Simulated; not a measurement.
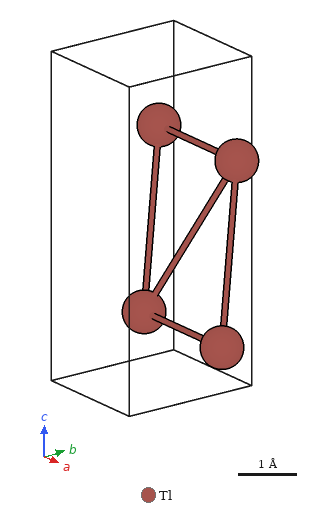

This is the input geometry for a relaxation of crystalline Tl (built on the hcp type). A ball-and-stick model of the cell of the calculation, repeated 2 × 1 × 1 with one cell outlined, seen slightly off an axis.

These are results of DFT r2SCAN, scalar-relativistic, plane waves, PAW, not measurements.

Input
```yaml
crystal:
  lattice:
    - [3.50865336, 0.0, 0.0]
    - [-1.75432668, 3.0385829428, 0.0]
    - [0.0, 0.0, 5.8333509484]
  atoms:
    - { symbol: Tl, position: [0.3333333333, 0.6666666667, 0.75] }
    - { symbol: Tl, position: [0.6666666667, 0.3333333333, 0.25] }
basis:
  ecutwfc: 500
  ecutrho_ratio: 4
kpoints:
  mp_grid: { grid: [14, 14, 8] }
hamiltonian:
  xc: r2scan
scf:
  occupations: { method: gaussian, width: 0.05 }
output:
  forces: true
  stress: true
  eigenvalues: true
relax:
  f_tol: 0.02
  max_steps: 40
  cell: { stress_tol: 0.2, fix: [volume] }
```

**Predict the outcome.**

After 2 accepted moves (3 points after the start) the energy has fallen by 1.1 meV per atom. All forces vanish by symmetry, so only the cell relaxes. Pressure: −1.01 GPa at the start and −0.98 GPa at the end. At 1 point the geometry stayed and the basis and grid were re-selected for the new cell (energy shift of less than 0.05 meV per atom at most each time). No atom moves by more than 0.005 Å relative to the cell. The drawn cell changes at constant volume: a = b 3.509 → 3.532 Å (+0.7 %), c 5.833 → 5.757 Å (−1.3 %). Among the contacts that change: Tl1–Tl2 3.551 → 3.528 Å, Tl1–Tl1 3.509 → 3.532 Å. The space group stays P6_3/mmc (No. 194). The run took roughly 50 core-seconds on a shared host.

Final geometry:

```
CELL_PARAMETERS angstrom
3.53175 0.00000 0.00000
-1.76588 3.05859 0.00000
0.00000 0.00000 5.75730
ATOMIC_POSITIONS crystal
Tl 0.33333 0.66667 0.75000
Tl 0.66667 0.33333 0.25000
```

After the run, drawn alike:

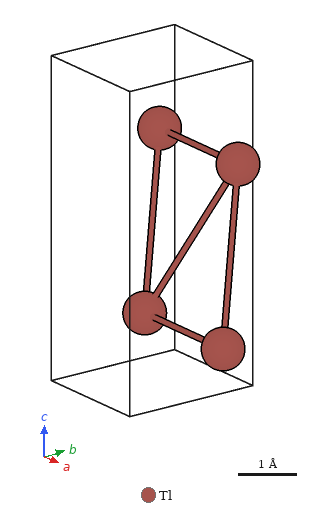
